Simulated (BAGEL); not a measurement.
# UHF/aug-cc-pVDZ (density fitting with qzvpp-jkfit) run of CHBrF (SMILES F[CH]Br)

Aim: the electronic atomisation energy of CHBrF at UHF/aug-cc-pVDZ (density fitting with qzvpp-jkfit), from 5 runs. 

The results are computed with BAGEL 1.2.2.

9 further runs of the same task are left out: 9 set aside as unsound or not needed.

**1. The structure to begin with**

CHBrF has 4 atoms, charge 0, and is taken as a doublet. As SMILES, `F[CH]Br`. Geometry: relaxed at PBE0-D4/def2-TZVP.

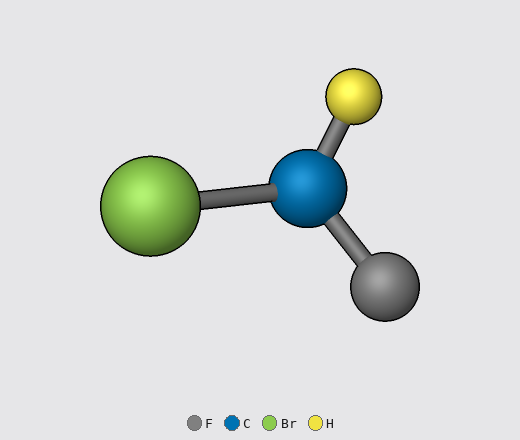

Viewed from a chosen angle; fluorine grey, carbon blue, bromine green, hydrogen yellow.

**2. The energy at UHF/aug-cc-pVDZ (density fitting with qzvpp-jkfit)**

Input file input.json:

```json
{ "bagel" : [

{
  "title" : "molecule",
  "basis" : "aug-cc-pvdz.json",
  "df_basis" : "qzvpp-jkfit",
  "angstrom" : true,
  "geometry" : [
    { "atom" : "F", "xyz" : [   -0.273300,   -1.047600,    0.789100 ] },
    { "atom" : "C", "xyz" : [    0.224500,   -0.188500,   -0.084400 ] },
    { "atom" : "Br", "xyz" : [   -1.030200,    0.869300,   -0.965500 ] },
    { "atom" : "H", "xyz" : [    1.134400,    0.306500,    0.240500 ] }
  ]
},
{ "title" : "uhf", "nopen" : 1 },
{ "title" : "print", "file" : "orbitals.molden", "orbitals" : true }

]}
```

The basis set aug-cc-pVDZ is read from a file made from the Basis Set Exchange's data (not shown).

Command:

```bash
$ BAGEL_NUM_THREADS=1 BAGEL input.json > input.out
```

Log:

```text
* using 1 threads per process

  ===============================================================
  ===============================================================

  *** Geometry ***

  { "atom" : "F", "xyz" : [     -0.516462,     -1.979677,      1.491183 ] },
  { "atom" : "C", "xyz" : [      0.424244,     -0.356213,     -0.159493 ] },
  { "atom" : "Br", "xyz" : [     -1.946796,      1.642739,     -1.824531 ] },
  { "atom" : "H", "xyz" : [      2.143705,      0.579201,      0.454479 ] },

  Number of auxiliary basis functions:      436

  Since a DF basis is specified, we compute 2- and 3-index integrals:
    o Being stored without compression. Storage requirement is 0.029 GB

  Number of basis functions:       91
  Number of electrons      :       51

    * METHOD: MOLECULE                             0.21

  *** Open-shell HF ***

  === Nuclear Repulsion ===
   155.4147239729

      * DIIS with orbital gradients will be used.

  === UHF iteration (aug-cc-pvdz.json) ===
      0      -2710.08400223          0.02509393           0.14
      1      -2710.17387153          0.01947284           0.13
      2      -2710.20777353          0.01121679           0.13
      3      -2710.22943190          0.00172673           0.13
      4      -2710.23067037          0.00056793           0.13
      5      -2710.23088561          0.00025461           0.13
      6      -2710.23097541          0.00006888           0.13
      7      -2710.23099526          0.00003458           0.13
      8      -2710.23100207          0.00001782           0.13
      9      -2710.23100483          0.00000883           0.13
     10      -2710.23100538          0.00000350           0.13
     11      -2710.23100542          0.00000188           0.13
     12      -2710.23100544          0.00000072           0.13
     13      -2710.23100544          0.00000033           0.14
     14      -2710.23100544          0.00000018           0.13
     15      -2710.23100544          0.00000010           0.13
     16      -2710.23100544          0.00000006           0.13
     17      -2710.23100544          0.00000003           0.13
     18      -2710.23100544          0.00000001           0.14
     19      -2710.23100544          0.00000001           0.13
    * SCF iteration converged.

    * S^2 (UHF) is 0.7632

    * Permanent dipole moment:
           (   -0.480326,    -0.247175,    -0.007669) a.u.

    * METHOD: UHF                                  2.87

    * METHOD: PRINT                                0.02

  ===============================================================
```

Run time: 3.3 s. Hardware: 1 thread of Arm Neoverse V1, shared host; peak memory 0.12 GiB.

**3. The Br atom, same level**

Input file hf.json:

```json
{ "bagel" : [

{
  "title" : "molecule",
  "basis" : "aug-cc-pvdz.json",
  "df_basis" : "qzvpp-jkfit",
  "angstrom" : "true",
  "geometry" : [
    { "atom" : "Br", "xyz" : [       0.000000,       0.000000,       0.000000 ] }
  ]
},

{ "title" : "uhf", "nopen" : 1 },

{ "title" : "print", "file" : "orbitals.molden", "orbitals" : "true" }

]}
```

The basis set aug-cc-pVDZ is read from a file made from the Basis Set Exchange's data (not shown).

Run the same way, it converges to -2572.37076 Eh (log not shown).

**4. The C atom at the same level**

Input file calc.json:

```json
{ "bagel": [

{
  "title": "molecule",
  "basis": "aug-cc-pvdz.json",
  "df_basis": "qzvpp-jkfit",
  "angstrom": true,
  "geometry": [
    { "atom": "C", "xyz": [       0.000000,       0.000000,       0.000000 ] }
  ]
},

{ "title": "uhf", "nopen": 2 },

{ "title": "print", "file": "orbitals.molden", "orbitals": true }

]}
```

The basis set aug-cc-pVDZ is read from a file made from the Basis Set Exchange's data (not shown).

Run the same way, it converges to -37.68776 Eh (log not shown).

**5. The F atom at the same level**

Input file hf.json:

```json
{ "bagel": [

{
  "title": "molecule",
  "basis": "aug-cc-pvdz.json",
  "df_basis": "qzvpp-jkfit",
  "angstrom": true,
  "geometry": [
    { "atom": "F", "xyz": [       0.000000,       0.000000,       0.000000 ] }
  ]
},

{ "title": "uhf", "nopen": 1 },

{ "title": "print", "file": "orbitals.molden", "orbitals": true }

]}
```

The basis set aug-cc-pVDZ is read from a file made from the Basis Set Exchange's data (not shown).

Run the same way, it converges to -99.38108 Eh (log not shown).

**6. The H atom at the same level**

Input file calc.json:

```json
{ "bagel": [

{
  "title": "molecule",
  "basis": "aug-cc-pvdz.json",
  "df_basis": "qzvpp-jkfit",
  "angstrom": "true",
  "geometry": [
    { "atom": "H", "xyz": [       0.000000,       0.000000,       0.000000 ] }
  ]
},

{
  "title": "uhf",
  "charge": 0,
  "nopen": 1
},

{
  "title": "print",
  "file": "orbitals.molden",
  "orbitals": "true"
}

]}
```

The basis set aug-cc-pVDZ is read from a file made from the Basis Set Exchange's data (not shown).

Run the same way, it converges to -0.49933 Eh (log not shown).

**7. Summary of results**

Level: UHF/aug-cc-pVDZ (density fitting with qzvpp-jkfit).

| quantity | value |
| --- | --- |
| molecule: total energy | -2710.23101 Eh |
| molecule: dipole moment | 1.37 D |
| molecule: ⟨S²⟩ | 0.763 |
| Br atom: total energy | -2572.37076 Eh |
| Br atom: dipole moment | 0.00 D |
| Br atom: ⟨S²⟩ | 0.756 |
| C atom: total energy | -37.68776 Eh |
| C atom: dipole moment | 0.00 D |
| C atom: ⟨S²⟩ | 2.010 |
| F atom: total energy | -99.38108 Eh |
| F atom: dipole moment | 0.00 D |
| F atom: ⟨S²⟩ | 0.754 |
| H atom: total energy | -0.49933 Eh |
| H atom: dipole moment | 0.00 D |
| H atom: ⟨S²⟩ | 0.750 |
| electronic atomisation energy | 7.948 eV |

Taking the molecule apart into free atoms costs 7.95 eV (183 kcal/mol), before zero-point energy and without spin-orbit coupling. Hartree–Fock lacks the correlation of the bonding pairs, which as a rule makes this value much too low; in minimal bases other errors can mask that.
